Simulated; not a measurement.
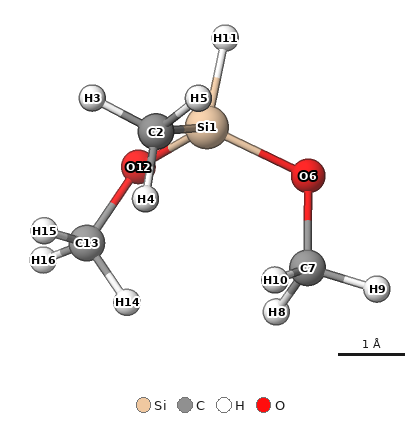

**Figure 1.** The starting structure (ball-and-stick view, seen at a tilt; atoms are numbered from 1 in the order of the input). Bond lengths as drawn: C–H 1.10 to 1.11 Å, C–O 1.46 Å, C–Si 1.88 Å, H–Si 1.44 Å and O–Si 1.71 to 1.72 Å.

Molecular dynamics of C3H10O2Si (part 1 of 4)

C3H10O2Si, computed with RKS B3LYP-D4/STO-3G.

It belongs to a series of runs on one base structure; here: dynamics from the start. Figures and captions count atoms from 1; the log counts them from 0 in places.

**What the program printed**
```
Engine: dft, x86_64-unknown-linux-gnu
Functional definition: B3LYP
  parameter a0 = 0.2
  parameter ax = 0.72
  parameter ac = 0.81
  exchange = (1 - a0 - ax)*slater_x + ax*b88_x + a0*exact_x
  correlation = (1 - ac)*vwn_rpa_c + ac*lyp_c
653 factors; integrals over basis functions are off by at most 1.1e-5 eV
mean field evaluation 1: about -15057.7219 eV, gradient 2.9e1 eV
mean field evaluation 2: about -15056.8498 eV, gradient 3.6e1 eV
mean field evaluation 4: about -15060.5012 eV, gradient 8.8e-1 eV
mean field evaluation 8: about -15060.4228 eV, gradient 2.8e-2 eV
mean field -15060.42284711 eV, -553.4603313100 hartree, gradient 3.8e-5 eV, S^2 0.000000; 0 other end points of the search recorded, 0 dependent functions left out
the calculation of the forces begins
reference -15060.42306588 eV, -553.4603393495 hartree; 29, 29 occupied and 15, 15 virtual orbitals, 653 factors
md step     0: t =     0.00 fs  T =  3000.0 K  F+E_penalty+E_count = -15060.96941323 eV  E_kin = 5.428920 eV  conserved = -15055.54049328 eV  (22 SCF iters)
these checks for a lower state are left out or cut short: starts, cluster_reference, orbital_swaps, neighbouring_geometries, increment
653 factors; integrals over basis functions are off by at most 1.1e-5 eV
mean field evaluation 16: about -15060.4840 eV, gradient 3.8e-3 eV
mean field -15060.40272826 eV, -553.4595919558 hartree, gradient 2.7e-5 eV, S^2 0.000000; 0 other end points of the search recorded, 0 dependent functions left out
the calculation of the forces begins
reference -15060.40294720 eV, -553.4596000019 hartree; 29, 29 occupied and 15, 15 virtual orbitals, 653 factors
md step     1: t =     0.25 fs  T =  2988.7 K  F+E_penalty+E_count = -15060.94885136 eV  E_kin = 5.408530 eV  conserved = -15055.54032113 eV  (26 SCF iters, 3 dispersion substeps)
[... from here on the SCF iterations and repeated set-up lines of each step are left out, up to the last step ...]
md step     2: t =     0.50 fs  T =  2956.1 K  F+E_penalty+E_count = -15060.88963153 eV  E_kin = 5.349560 eV  conserved = -15055.54007114 eV  (26 SCF iters, 3 dispersion substeps)
md step     3: t =     0.75 fs  T =  2904.2 K  F+E_penalty+E_count = -15060.79527860 eV  E_kin = 5.255513 eV  conserved = -15055.53976555 eV  (26 SCF iters, 3 dispersion substeps)
md step     4: t =     1.00 fs  T =  2835.3 K  F+E_penalty+E_count = -15060.67025057 eV  E_kin = 5.130825 eV  conserved = -15055.53942544 eV  (26 SCF iters, 3 dispersion substeps)
md step     5: t =     1.25 fs  T =  2752.2 K  F+E_penalty+E_count = -15060.51962140 eV  E_kin = 4.980553 eV  conserved = -15055.53906814 eV  (26 SCF iters, 3 dispersion substeps)
md step     6: t =     1.50 fs  T =  2658.0 K  F+E_penalty+E_count = -15060.34880238 eV  E_kin = 4.810094 eV  conserved = -15055.53870864 eV  (26 SCF iters, 3 dispersion substeps)
md step     7: t =     1.75 fs  T =  2555.7 K  F+E_penalty+E_count = -15060.16329818 eV  E_kin = 4.624939 eV  conserved = -15055.53835967 eV  (26 SCF iters, 3 dispersion substeps)
md step     8: t =     2.00 fs  T =  2448.3 K  F+E_penalty+E_count = -15059.96849815 eV  E_kin = 4.430467 eV  conserved = -15055.53803162 eV  (26 SCF iters, 3 dispersion substeps)
md step     9: t =     2.25 fs  T =  2338.5 K  F+E_penalty+E_count = -15059.76950243 eV  E_kin = 4.231769 eV  conserved = -15055.53773320 eV  (26 SCF iters, 3 dispersion substeps)
md step    10: t =     2.50 fs  T =  2228.9 K  F+E_penalty+E_count = -15059.57098047 eV  E_kin = 4.033510 eV  conserved = -15055.53747070 eV  (26 SCF iters, 3 dispersion substeps)
md step    11: t =     2.75 fs  T =  2121.9 K  F+E_penalty+E_count = -15059.37706438 eV  E_kin = 3.839817 eV  conserved = -15055.53724757 eV  (26 SCF iters, 3 dispersion substeps)
md step    12: t =     3.00 fs  T =  2019.3 K  F+E_penalty+E_count = -15059.19128017 eV  E_kin = 3.654214 eV  conserved = -15055.53706577 eV  (26 SCF iters, 3 dispersion substeps)
md step    13: t =     3.25 fs  T =  1922.8 K  F+E_penalty+E_count = -15059.01651314 eV  E_kin = 3.479588 eV  conserved = -15055.53692510 eV  (26 SCF iters, 3 dispersion substeps)
md step    14: t =     3.50 fs  T =  1833.6 K  F+E_penalty+E_count = -15058.85500771 eV  E_kin = 3.318185 eV  conserved = -15055.53682290 eV  (25 SCF iters, 3 dispersion substeps)
md step    15: t =     3.75 fs  T =  1752.6 K  F+E_penalty+E_count = -15058.70839927 eV  E_kin = 3.171643 eV  conserved = -15055.53675591 eV  (25 SCF iters, 3 dispersion substeps)
md step    16: t =     4.00 fs  T =  1680.5 K  F+E_penalty+E_count = -15058.57776599 eV  E_kin = 3.041046 eV  conserved = -15055.53672001 eV  (25 SCF iters, 3 dispersion substeps)
md step    17: t =     4.25 fs  T =  1617.4 K  F+E_penalty+E_count = -15058.46369396 eV  E_kin = 2.926984 eV  conserved = -15055.53671016 eV  (24 SCF iters, 3 dispersion substeps)
md step    18: t =     4.50 fs  T =  1563.6 K  F+E_penalty+E_count = -15058.36634769 eV  E_kin = 2.829625 eV  conserved = -15055.53672247 eV  (25 SCF iters, 3 dispersion substeps)
md step    19: t =     4.75 fs  T =  1519.0 K  F+E_penalty+E_count = -15058.28553233 eV  E_kin = 2.748778 eV  conserved = -15055.53675395 eV  (25 SCF iters, 3 dispersion substeps)
md step    20: t =     5.00 fs  T =  1483.1 K  F+E_penalty+E_count = -15058.22074334 eV  E_kin = 2.683941 eV  conserved = -15055.53680216 eV  (27 SCF iters, 3 dispersion substeps)
md step    21: t =     5.25 fs  T =  1455.7 K  F+E_penalty+E_count = -15058.17120131 eV  E_kin = 2.634335 eV  conserved = -15055.53686665 eV  (27 SCF iters, 3 dispersion substeps)
md step    22: t =     5.50 fs  T =  1436.2 K  F+E_penalty+E_count = -15058.13586661 eV  E_kin = 2.598919 eV  conserved = -15055.53694771 eV  (27 SCF iters, 3 dispersion substeps)
md step    23: t =     5.75 fs  T =  1423.7 K  F+E_penalty+E_count = -15058.11344453 eV  E_kin = 2.576394 eV  conserved = -15055.53705073 eV  (27 SCF iters, 3 dispersion substeps)
md step    24: t =     6.00 fs  T =  1417.5 K  F+E_penalty+E_count = -15058.10235688 eV  E_kin = 2.565189 eV  conserved = -15055.53716816 eV  (28 SCF iters, 3 dispersion substeps)
md step    25: t =     6.25 fs  T =  1416.6 K  F+E_penalty+E_count = -15058.10075454 eV  E_kin = 2.563448 eV  conserved = -15055.53730677 eV  (27 SCF iters, 3 dispersion substeps)
md step    26: t =     6.50 fs  T =  1419.6 K  F+E_penalty+E_count = -15058.10648541 eV  E_kin = 2.569019 eV  conserved = -15055.53746678 eV  (27 SCF iters, 3 dispersion substeps)
md step    27: t =     6.75 fs  T =  1425.4 K  F+E_penalty+E_count = -15058.11710088 eV  E_kin = 2.579453 eV  conserved = -15055.53764742 eV  (27 SCF iters, 3 dispersion substeps)
md step    28: t =     7.00 fs  T =  1432.3 K  F+E_penalty+E_count = -15058.12987864 eV  E_kin = 2.592032 eV  conserved = -15055.53784685 eV  (28 SCF iters, 3 dispersion substeps)
md step    29: t =     7.25 fs  T =  1438.9 K  F+E_penalty+E_count = -15058.14187385 eV  E_kin = 2.603816 eV  conserved = -15055.53805792 eV  (28 SCF iters, 3 dispersion substeps)
md step    30: t =     7.50 fs  T =  1443.2 K  F+E_penalty+E_count = -15058.15002140 eV  E_kin = 2.611749 eV  conserved = -15055.53827285 eV  (27 SCF iters, 3 dispersion substeps)
md step    31: t =     7.75 fs  T =  1443.8 K  F+E_penalty+E_count = -15058.15127949 eV  E_kin = 2.612801 eV  conserved = -15055.53847826 eV  (27 SCF iters, 3 dispersion substeps)
md step    32: t =     8.00 fs  T =  1439.1 K  F+E_penalty+E_count = -15058.14283625 eV  E_kin = 2.604179 eV  conserved = -15055.53865732 eV  (27 SCF iters, 3 dispersion substeps)
md step    33: t =     8.25 fs  T =  1427.7 K  F+E_penalty+E_count = -15058.12236908 eV  E_kin = 2.583579 eV  conserved = -15055.53878970 eV  (28 SCF iters, 3 dispersion substeps)
md step    34: t =     8.50 fs  T =  1408.8 K  F+E_penalty+E_count = -15058.08835067 eV  E_kin = 2.549497 eV  conserved = -15055.53885389 eV  (27 SCF iters, 3 dispersion substeps)
md step    35: t =     8.75 fs  T =  1382.3 K  F+E_penalty+E_count = -15058.04037395 eV  E_kin = 2.501546 eV  conserved = -15055.53882825 eV  (24 SCF iters, 3 dispersion substeps)
md step    36: t =     9.00 fs  T =  1348.8 K  F+E_penalty+E_count = -15057.97946114 eV  E_kin = 2.440765 eV  conserved = -15055.53869597 eV  (27 SCF iters, 3 dispersion substeps)
md step    37: t =     9.25 fs  T =  1309.6 K  F+E_penalty+E_count = -15057.90829587 eV  E_kin = 2.369847 eV  conserved = -15055.53844871 eV  (28 SCF iters, 3 dispersion substeps)
md step    38: t =     9.50 fs  T =  1267.2 K  F+E_penalty+E_count = -15057.83131445 eV  E_kin = 2.293222 eV  conserved = -15055.53809258 eV  (27 SCF iters, 3 dispersion substeps)
md step    39: t =     9.75 fs  T =  1225.1 K  F+E_penalty+E_count = -15057.75458326 eV  E_kin = 2.216933 eV  conserved = -15055.53765034 eV  (28 SCF iters, 3 dispersion substeps)
md step    40: t =    10.00 fs  T =  1187.1 K  F+E_penalty+E_count = -15057.68541676 eV  E_kin = 2.148254 eV  conserved = -15055.53716283 eV  (27 SCF iters, 3 dispersion substeps)
md step    41: t =    10.25 fs  T =  1157.7 K  F+E_penalty+E_count = -15057.63172495 eV  E_kin = 2.095038 eV  conserved = -15055.53668683 eV  (27 SCF iters, 3 dispersion substeps)
md step    42: t =    10.50 fs  T =  1141.0 K  F+E_penalty+E_count = -15057.60113550 eV  E_kin = 2.064850 eV  conserved = -15055.53628510 eV  (28 SCF iters, 3 dispersion substeps)
md step    43: t =    10.75 fs  T =  1140.6 K  F+E_penalty+E_count = -15057.60001469 eV  E_kin = 2.063995 eV  conserved = -15055.53601996 eV  (28 SCF iters, 3 dispersion substeps)
md step    44: t =    11.00 fs  T =  1158.6 K  F+E_penalty+E_count = -15057.63253456 eV  E_kin = 2.096597 eV  conserved = -15055.53593712 eV  (28 SCF iters, 3 dispersion substeps)
md step    45: t =    11.25 fs  T =  1195.8 K  F+E_penalty+E_count = -15057.69997836 eV  E_kin = 2.163920 eV  conserved = -15055.53605818 eV  (28 SCF iters, 3 dispersion substeps)
md step    46: t =    11.50 fs  T =  1251.1 K  F+E_penalty+E_count = -15057.80041882 eV  E_kin = 2.264044 eV  conserved = -15055.53637488 eV  (27 SCF iters, 3 dispersion substeps)
md step    47: t =    11.75 fs  T =  1321.8 K  F+E_penalty+E_count = -15057.92884345 eV  E_kin = 2.391992 eV  conserved = -15055.53685123 eV  (28 SCF iters, 3 dispersion substeps)
md step    48: t =    12.00 fs  T =  1403.7 K  F+E_penalty+E_count = -15058.07770082 eV  E_kin = 2.540270 eV  conserved = -15055.53743081 eV  (28 SCF iters, 3 dispersion substeps)
md step    49: t =    12.25 fs  T =  1491.8 K  F+E_penalty+E_count = -15058.23775957 eV  E_kin = 2.699711 eV  conserved = -15055.53804831 eV  (28 SCF iters, 3 dispersion substeps)
md step    50: t =    12.50 fs  T =  1580.7 K  F+E_penalty+E_count = -15058.39911730 eV  E_kin = 2.860478 eV  conserved = -15055.53863916 eV  (28 SCF iters, 3 dispersion substeps)
md step    51: t =    12.75 fs  T =  1665.0 K  F+E_penalty+E_count = -15058.55219576 eV  E_kin = 3.013046 eV  conserved = -15055.53914952 eV  (28 SCF iters, 3 dispersion substeps)
md step    52: t =    13.00 fs  T =  1740.1 K  F+E_penalty+E_count = -15058.68858177 eV  E_kin = 3.149040 eV  conserved = -15055.53954142 eV  (28 SCF iters, 3 dispersion substeps)
md step    53: t =    13.25 fs  T =  1802.5 K  F+E_penalty+E_count = -15058.80163913 eV  E_kin = 3.261836 eV  conserved = -15055.53980359 eV  (23 SCF iters, 3 dispersion substeps)
md step    54: t =    13.50 fs  T =  1849.5 K  F+E_penalty+E_count = -15058.88680848 eV  E_kin = 3.346892 eV  conserved = -15055.53991602 eV  (28 SCF iters, 3 dispersion substeps)
md step    55: t =    13.75 fs  T =  1879.8 K  F+E_penalty+E_count = -15058.94173899 eV  E_kin = 3.401842 eV  conserved = -15055.53989662 eV  (27 SCF iters, 3 dispersion substeps)
md step    56: t =    14.00 fs  T =  1893.4 K  F+E_penalty+E_count = -15058.96613070 eV  E_kin = 3.426366 eV  conserved = -15055.53976482 eV  (28 SCF iters, 3 dispersion substeps)
md step    57: t =    14.25 fs  T =  1890.9 K  F+E_penalty+E_count = -15058.96146661 eV  E_kin = 3.421921 eV  conserved = -15055.53954523 eV  (28 SCF iters, 3 dispersion substeps)
md step    58: t =    14.50 fs  T =  1874.1 K  F+E_penalty+E_count = -15058.93064687 eV  E_kin = 3.391382 eV  conserved = -15055.53926490 eV  (28 SCF iters, 3 dispersion substeps)
md step    59: t =    14.75 fs  T =  1844.9 K  F+E_penalty+E_count = -15058.87758215 eV  E_kin = 3.338632 eV  conserved = -15055.53895038 eV  (28 SCF iters, 3 dispersion substeps)
md step    60: t =    15.00 fs  T =  1806.0 K  F+E_penalty+E_count = -15058.80678936 eV  E_kin = 3.268164 eV  conserved = -15055.53862540 eV  (28 SCF iters, 3 dispersion substeps)
md step    61: t =    15.25 fs  T =  1759.9 K  F+E_penalty+E_count = -15058.72302233 eV  E_kin = 3.184712 eV  conserved = -15055.53830993 eV  (27 SCF iters, 3 dispersion substeps)
md step    62: t =    15.50 fs  T =  1709.1 K  F+E_penalty+E_count = -15058.63095816 eV  E_kin = 3.092939 eV  conserved = -15055.53801949 eV  (28 SCF iters, 3 dispersion substeps)
md step    63: t =    15.75 fs  T =  1656.2 K  F+E_penalty+E_count = -15058.53495212 eV  E_kin = 2.997188 eV  conserved = -15055.53776435 eV  (27 SCF iters, 3 dispersion substeps)
md step    64: t =    16.00 fs  T =  1603.3 K  F+E_penalty+E_count = -15058.43886720 eV  E_kin = 2.901317 eV  conserved = -15055.53755016 eV  (28 SCF iters, 3 dispersion substeps)
md step    65: t =    16.25 fs  T =  1552.0 K  F+E_penalty+E_count = -15058.34597455 eV  E_kin = 2.808596 eV  conserved = -15055.53737842 eV  (28 SCF iters, 3 dispersion substeps)
md step    66: t =    16.50 fs  T =  1504.0 K  F+E_penalty+E_count = -15058.25891316 eV  E_kin = 2.721671 eV  conserved = -15055.53724251 eV  (28 SCF iters, 3 dispersion substeps)
md step    67: t =    16.75 fs  T =  1460.3 K  F+E_penalty+E_count = -15058.17972461 eV  E_kin = 2.642577 eV  conserved = -15055.53714766 eV  (28 SCF iters, 3 dispersion substeps)
md step    68: t =    17.00 fs  T =  1421.7 K  F+E_penalty+E_count = -15058.10987851 eV  E_kin = 2.572794 eV  conserved = -15055.53708420 eV  (28 SCF iters, 3 dispersion substeps)
md step    69: t =    17.25 fs  T =  1388.9 K  F+E_penalty+E_count = -15058.05036631 eV  E_kin = 2.513320 eV  conserved = -15055.53704610 eV  (28 SCF iters, 3 dispersion substeps)
md step    70: t =    17.50 fs  T =  1362.0 K  F+E_penalty+E_count = -15058.00178216 eV  E_kin = 2.464755 eV  conserved = -15055.53702754 eV  (24 SCF iters, 3 dispersion substeps)
md step    71: t =    17.75 fs  T =  1341.4 K  F+E_penalty+E_count = -15057.96441102 eV  E_kin = 2.427382 eV  conserved = -15055.53702913 eV  (28 SCF iters, 3 dispersion substeps)
md step    72: t =    18.00 fs  T =  1326.9 K  F+E_penalty+E_count = -15057.93827960 eV  E_kin = 2.401241 eV  conserved = -15055.53703866 eV  (28 SCF iters, 3 dispersion substeps)
md step    73: t =    18.25 fs  T =  1318.6 K  F+E_penalty+E_count = -15057.92323628 eV  E_kin = 2.386178 eV  conserved = -15055.53705793 eV  (28 SCF iters, 3 dispersion substeps)
md step    74: t =    18.50 fs  T =  1316.2 K  F+E_penalty+E_count = -15057.91896838 eV  E_kin = 2.381882 eV  conserved = -15055.53708673 eV  (28 SCF iters, 3 dispersion substeps)
md step    75: t =    18.75 fs  T =  1319.5 K  F+E_penalty+E_count = -15057.92501823 eV  E_kin = 2.387893 eV  conserved = -15055.53712500 eV  (27 SCF iters, 3 dispersion substeps)
md step    76: t =    19.00 fs  T =  1328.2 K  F+E_penalty+E_count = -15057.94078237 eV  E_kin = 2.403608 eV  conserved = -15055.53717434 eV  (28 SCF iters, 3 dispersion substeps)
md step    77: t =    19.25 fs  T =  1341.8 K  F+E_penalty+E_count = -15057.96549474 eV  E_kin = 2.428259 eV  conserved = -15055.53723596 eV  (28 SCF iters, 3 dispersion substeps)
md step    78: t =    19.50 fs  T =  1359.9 K  F+E_penalty+E_count = -15057.99820533 eV  E_kin = 2.460893 eV  conserved = -15055.53731185 eV  (28 SCF iters, 3 dispersion substeps)
md step    79: t =    19.75 fs  T =  1381.7 K  F+E_penalty+E_count = -15058.03775345 eV  E_kin = 2.500350 eV  conserved = -15055.53740383 eV  (28 SCF iters, 3 dispersion substeps)
md step    80: t =    20.00 fs  T =  1406.5 K  F+E_penalty+E_count = -15058.08274389 eV  E_kin = 2.545230 eV  conserved = -15055.53751347 eV  (28 SCF iters, 3 dispersion substeps)
md step    81: t =    20.25 fs  T =  1433.4 K  F+E_penalty+E_count = -15058.13153001 eV  E_kin = 2.593889 eV  conserved = -15055.53764151 eV  (28 SCF iters, 3 dispersion substeps)
md step    82: t =    20.50 fs  T =  1461.3 K  F+E_penalty+E_count = -15058.18221070 eV  E_kin = 2.644424 eV  conserved = -15055.53778703 eV  (28 SCF iters, 3 dispersion substeps)
md step    83: t =    20.75 fs  T =  1489.1 K  F+E_penalty+E_count = -15058.23264862 eV  E_kin = 2.694702 eV  conserved = -15055.53794685 eV  (28 SCF iters, 3 dispersion substeps)
md step    84: t =    21.00 fs  T =  1515.4 K  F+E_penalty+E_count = -15058.28051892 eV  E_kin = 2.742402 eV  conserved = -15055.53811704 eV  (28 SCF iters, 3 dispersion substeps)
md step    85: t =    21.25 fs  T =  1539.0 K  F+E_penalty+E_count = -15058.32338728 eV  E_kin = 2.785098 eV  conserved = -15055.53828903 eV  (28 SCF iters, 3 dispersion substeps)
md step    86: t =    21.50 fs  T =  1558.5 K  F+E_penalty+E_count = -15058.35883473 eV  E_kin = 2.820381 eV  conserved = -15055.53845337 eV  (28 SCF iters, 3 dispersion substeps)
md step    87: t =    21.75 fs  T =  1572.7 K  F+E_penalty+E_count = -15058.38461685 eV  E_kin = 2.846019 eV  conserved = -15055.53859754 eV  (28 SCF iters, 3 dispersion substeps)
md step    88: t =    22.00 fs  T =  1580.5 K  F+E_penalty+E_count = -15058.39886016 eV  E_kin = 2.860154 eV  conserved = -15055.53870594 eV  (25 SCF iters, 3 dispersion substeps)
md step    89: t =    22.25 fs  T =  1581.3 K  F+E_penalty+E_count = -15058.40028627 eV  E_kin = 2.861521 eV  conserved = -15055.53876501 eV  (28 SCF iters, 3 dispersion substeps)
md step    90: t =    22.50 fs  T =  1574.7 K  F+E_penalty+E_count = -15058.38842834 eV  E_kin = 2.849668 eV  conserved = -15055.53876062 eV  (28 SCF iters, 3 dispersion substeps)
md step    91: t =    22.75 fs  T =  1561.2 K  F+E_penalty+E_count = -15058.36382374 eV  E_kin = 2.825140 eV  conserved = -15055.53868328 eV  (28 SCF iters, 3 dispersion substeps)
md step    92: t =    23.00 fs  T =  1541.5 K  F+E_penalty+E_count = -15058.32813398 eV  E_kin = 2.789602 eV  conserved = -15055.53853221 eV  (28 SCF iters, 3 dispersion substeps)
md step    93: t =    23.25 fs  T =  1517.3 K  F+E_penalty+E_count = -15058.28414839 eV  E_kin = 2.745833 eV  conserved = -15055.53831509 eV  (27 SCF iters, 3 dispersion substeps)
md step    94: t =    23.50 fs  T =  1490.7 K  F+E_penalty+E_count = -15058.23564695 eV  E_kin = 2.697597 eV  conserved = -15055.53804945 eV  (28 SCF iters, 3 dispersion substeps)
```

The B3LYP-D4/STO-3G dynamics run behind this (16 atoms in its input) took 8.8 min of wall time on one thread of Intel Xeon at 2.6 GHz (Ice Lake), with a peak memory of 0.14 GiB. Launch command: `dft run input.yaml --threads 1 --pin off --max-ram 2048MiB --backend cpu --events-out ev --progress --plain --runs-dir out`. The host was shared, so the time is rough. The program was a development build.
